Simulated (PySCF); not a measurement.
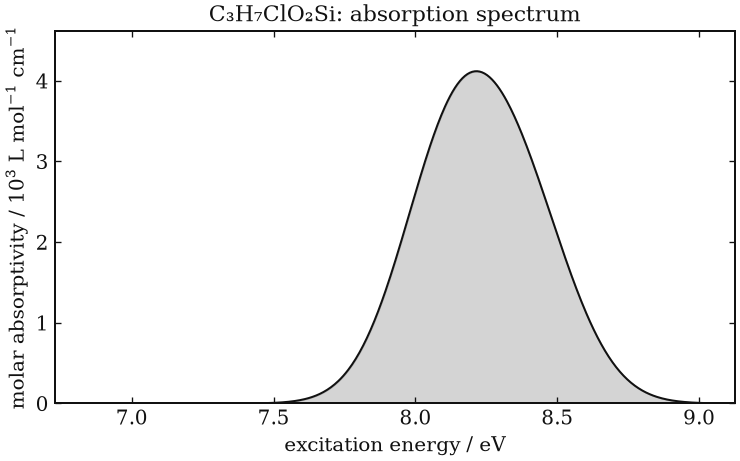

Computed absorption of C₃H₇ClO₂Si, SMILES Cl[SiH]1OCCCO1. Vertical TDDFT excitations, CAM-B3LYP/def2-SVPD (IEF-PCM chloroform) in PySCF 2.14.0, at a PBE0-D3(BJ)/def2-SVP geometry (no frequency check). Only the first 6 singlet excitations are included; each is broadened by a Gaussian of 1/e half-width 0.25 eV.

**Which of the computed transitions is the brightest, and what character does the calculation give it?**

S2 at 8.13 eV (152 nm), f = 0.039, mainly HOMO → LUMO+2 (59 %).

**Does any vertical transition fall in the visible?**

No singlet lies below 3.1 eV (beyond 400 nm), so at this level no vertical transition falls in the visible.

**List the transitions behind the spectrum.**

```csv
state,E (eV),λ (nm),f,main character
S1,8.04,154,0.006,HOMO → LUMO (70 %)
S2,8.13,152,0.039,HOMO → LUMO+2 (59 %)
S3,8.29,150,0.005,HOMO−2 → LUMO (46 %)
S4,8.33,149,0.005,HOMO−1 → LUMO (48 %)
S5,8.38,148,0.024,HOMO → LUMO+1 (55 %)
S6,8.52,146,0.003,HOMO−1 → LUMO+2 (42 %)
```

Known limits of this run: one conformer of a flexible molecule; core orbitals are frozen in the response.

Run time: the TDDFT CAM-B3LYP/def2-SVPD run behind this (14 atoms in its input) took 37 s on one thread of Intel Xeon Platinum 8488C, with a peak memory of 1.1 GiB. The host was shared with other jobs.
